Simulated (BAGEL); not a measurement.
**A workflow on CH3Al (SMILES C[Al])**

Wanted: a single-point energy (HF/6-31G*), then the energy (NEVPT2(2,2)/6-31G*), then a single-point energy (CASPT2(2,2)/6-31G*) of CH3Al. 

The calculation is run with BAGEL 1.2.2.

1 further run of the same task is left out (set aside as unsound or not needed).

## 1. Starting point

CH3Al has 5 atoms, charge 0, and is taken as a singlet. As SMILES, `C[Al]`. The C1–H5 distance was set to 2.086 Å, away from the relaxed value. At this shape a bond of the SMILES string is far longer than usual.

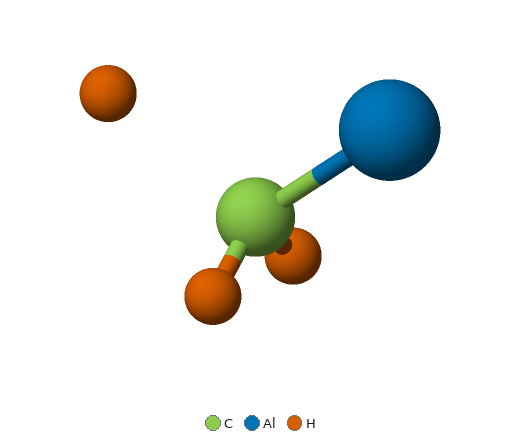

Viewed from a chosen angle; carbon green, aluminium blue, hydrogen orange.

## 2. The energy at HF/6-31G(d) (density fitting with svp-jkfit, spherical functions) (run 1)

Contents of calc.json:

```json
{ "bagel": [

{
  "title": "molecule",
  "basis": "6-31gs.json",
  "df_basis": "svp-jkfit",
  "angstrom": true,
  "geometry": [
    { "atom": "C", "xyz": [       0.655778,      -0.510542,       0.443958 ] },
    { "atom": "Al", "xyz": [       2.359688,       0.236208,      -0.257272 ] },
    { "atom": "H", "xyz": [       0.556258,      -1.580492,       0.218188 ] },
    { "atom": "H", "xyz": [       0.581898,      -0.403142,       1.534228 ] },
    { "atom": "H", "xyz": [      -1.005630,       0.445840,      -0.379270 ] }
  ]
},

{
  "title": "hf"
},

{
  "title": "print",
  "file": "orbitals.molden",
  "orbitals": true
}

]}
```

The basis set 6-31G* is read from a file made from the Basis Set Exchange's data (not shown).

On the command line:

```sh
$ BAGEL_NUM_THREADS=1 BAGEL calc.json > calc.out
```

Standard output:

```text
* using 1 threads per process

  ===============================================================
  ===============================================================

  *** Geometry ***

  { "atom" : "C", "xyz" : [      1.239241,     -0.964785,      0.838959 ] },
  { "atom" : "Al", "xyz" : [      4.459164,      0.446368,     -0.486174 ] },
  { "atom" : "H", "xyz" : [      1.051175,     -2.986697,      0.412316 ] },
  { "atom" : "H", "xyz" : [      1.099628,     -0.761828,      2.899271 ] },
  { "atom" : "H", "xyz" : [     -1.900365,      0.842515,     -0.716716 ] },

  Number of auxiliary basis functions:      257

  Since a DF basis is specified, we compute 2- and 3-index integrals:
    o Being stored without compression. Storage requirement is 0.003 GB

  Number of basis functions:       38
  Number of electrons      :       22

    * METHOD: MOLECULE                             0.05

  *** RHF ***

  === Nuclear Repulsion ===
    36.0919581000

      * DIIS with orbital gradients will be used.

  === RHF iteration (6-31gs.json) ===
      0       -281.22027008          0.02593424           0.00
      1       -281.29286412          0.01708517           0.01
      2       -281.33087560          0.00251512           0.01
[... 11 lines of this table left out ...]
     14       -281.33328599          0.00000000           0.01
    * SCF iteration converged.

    * Permanent dipole moment:
           (   -0.294058,     0.369817,    -0.325109) a.u.

    * METHOD: HF                                   0.12

    * METHOD: PRINT                                0.00

  ===============================================================
```

Wall time 0.42 s (1 thread of Arm Neoverse V2, shared host); peak memory 0.14 GiB.

## 3. A single-point energy at NEVPT2(2,2)/6-31G(d) (density fitting with svp-jkfit, spherical functions) (run 2)

Contents of nevpt2.json:

```json
{ "bagel" : [

{
  "title" : "molecule",
  "basis" : "6-31gs.json",
  "df_basis" : "svp-jkfit",
  "angstrom" : true,
  "geometry" : [
    { "atom" : "C", "xyz" : [    0.655778,   -0.510542,    0.443958 ] },
    { "atom" : "Al", "xyz" : [    2.359688,    0.236208,   -0.257272 ] },
    { "atom" : "H", "xyz" : [    0.556258,   -1.580492,    0.218188 ] },
    { "atom" : "H", "xyz" : [    0.581898,   -0.403142,    1.534228 ] },
    { "atom" : "H", "xyz" : [   -1.005630,    0.445840,   -0.379270 ] }
  ]
},
{ "title" : "hf" },
{ "title" : "casscf", "nstate" : 1, "nact" : 2, "nclosed" : 10, "active" : [10, 14], "maxiter" : 200, "natocc" : true },
{ "title" : "nevpt2", "nstate" : 1, "nact" : 2, "nclosed" : 10, "active" : [10, 14], "maxiter" : 200, "natocc" : true, "ncore" : 6 },
{ "title" : "print", "file" : "orbitals.molden", "orbitals" : true }

]}
```

The basis set 6-31G* is read from a file made from the Basis Set Exchange's data (not shown).

On the command line:

```sh
$ BAGEL_NUM_THREADS=1 BAGEL nevpt2.json > nevpt2.out
```

Standard output:

```text
* using 1 threads per process

  ===============================================================
  ===============================================================

  *** Geometry ***

[... 29 lines left out ...]
    * SCF iteration converged.
[... 1 line left out ...]
    * Permanent dipole moment:
[... 27 lines left out ...]
    * Second-order optimization converged. *
[... 9 lines left out ...]
     * ci vector, state   0, <S^2> = 0.0000
[... 3 lines left out ...]
    * METHOD: CASSCF                               0.35

    * freezing 6 orbitals

  === DF-NEVPT2 calculation ===

    * 3-index integral transformation done
    * assembly done

      NEVPT2 correlation energy:   -0.1526959579      0.01

          (+0)     -0.1100335137
          (+0)'    -0.0115249855
          (+1)     -0.0059412144
          (+1)'    -0.0000000000
          (+2)     -0.0003957262
          (-1)     -0.0238312490
          (-1)'     0.0000000000
          (-2)     -0.0009692691

      NEVPT2 total energy:       -281.5410059321

    * METHOD: NEVPT2                               0.02

    * METHOD: PRINT                                0.00

  ===============================================================
```

It took 0.78 s on 1 thread of Arm Neoverse V2, shared host; peak memory 0.14 GiB.

## 4. The energy at CASPT2(2,2)/6-31G(d) (density fitting with svp-jkfit, spherical functions) (run 3)

Contents of input.json:

```json
{ "bagel" : [

{
  "title" : "molecule",
  "basis" : "6-31gs.json",
  "df_basis" : "svp-jkfit",
  "angstrom" : "true",
  "geometry" : [
    { "atom" : "C", "xyz" : [       0.655778,      -0.510542,       0.443958 ] },
    { "atom" : "Al", "xyz" : [       2.359688,       0.236208,      -0.257272 ] },
    { "atom" : "H", "xyz" : [       0.556258,      -1.580492,       0.218188 ] },
    { "atom" : "H", "xyz" : [       0.581898,      -0.403142,       1.534228 ] },
    { "atom" : "H", "xyz" : [      -1.005630,       0.445840,      -0.379270 ] }
  ]
},

{
  "title" : "hf"
},

{
  "title" : "casscf",
  "nstate" : 1,
  "nact" : 2,
  "nclosed" : 10,
  "active" : [10, 14],
  "maxiter" : 200,
  "natocc" : "true"
},

{
  "title" : "print",
  "file" : "orbitals.molden",
  "orbitals" : "true"
},

{
  "title" : "smith",
  "method" : "caspt2",
  "ms" : "true",
  "xms" : "true",
  "sssr" : "true",
  "shift" : 0.2,
  "shift_imag" : "true",
  "ncore" : 6
}

]}
```

The basis set 6-31G* is read from a file made from the Basis Set Exchange's data (not shown).

On the command line:

```sh
$ BAGEL_NUM_THREADS=1 BAGEL input.json > input.out
```

Standard output:

```text
* using 1 threads per process

  ===============================================================
  ===============================================================

  *** Geometry ***

[... 31 lines left out ...]
    * Permanent dipole moment:
[... 37 lines left out ...]
     * ci vector, state   0, <S^2> = 0.0000
[... 21 lines left out ...]
       #      aibj      arbs      arbi      airj      risj      airs      arst      rist         Etot      error   time
[... 9 lines left out ...]
      ------------------------------------------------------------------------------------------------------------------

    * CASPT2 energy : state  0     -281.5434238006
        w/o shift correction       -281.5415730878
        reference weight              0.9322988192

    * METHOD: SMITH                                0.08

  ===============================================================
```

Wall time 1 s (1 thread of Arm Neoverse V2, shared host); peak memory 0.14 GiB.

## 5. Results

| quantity | value |
| --- | --- |
| run 1, HF/6-31G*: total energy | -281.33329 Eh |
| run 1, HF/6-31G*: dipole moment | 1.46 D |
| run 1, HF/6-31G*: HOMO energy | -7.93 eV |
| run 1, HF/6-31G*: LUMO energy | 0.63 eV |
| run 1, HF/6-31G*: HOMO–LUMO gap | 8.56 eV |
| run 2, NEVPT2(2,2)/6-31G*: total energy | -281.54101 Eh |
| run 3, CASPT2(2,2)/6-31G*: total energy | -281.54342 Eh |

One bond (run 1, HF/6-31G*) is far stretched, which a spin-restricted single reference describes badly; a broken-symmetry solution may lie lower.
